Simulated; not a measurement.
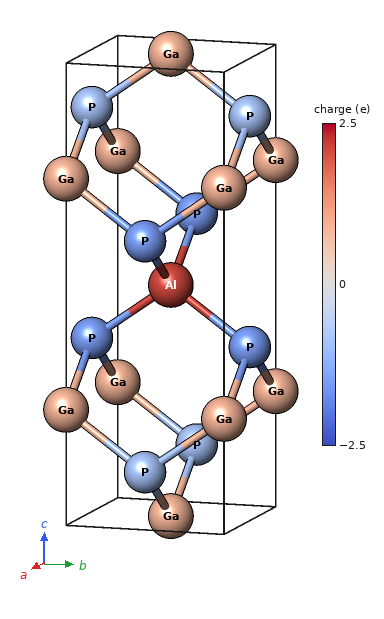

This ball-and-stick model is shown slightly off an axis. Lines trace the edges of the simulation cell. The atoms of this AlGa₃P₄ cell are coloured by their Bader charge.

Calculation details: unnamed code, DFT PBE, scalar-relativistic, plane waves, PAW; E_cut = 420 eV, an 8×8×4 k-point mesh, Gaussian smearing of 0.02 eV, no spin polarisation.

Who donates electrons here and who accepts them?

Most positive: Al; most negative: P. Charges: about Al +2.1 e; Ga +0.8 e; P -1.5 to -0.8 e.

It goes back to a structure type filled with these elements by a generator (whether the compound takes this form wasn't checked). Earlier steps of the study, as a rule a relaxation of our own, may have changed the cell and positions, so they can lie some per cent off the listed ones. It was the input of a calculation with the program.

Run time: the PBE single point behind this (8 atoms in its input) needed 1.7 min of wall time on 4 threads of Intel Xeon Platinum 8259CL (Skylake/Cascade Lake), with a peak memory of 1 GiB. The host was shared with other jobs. The program was a development build.
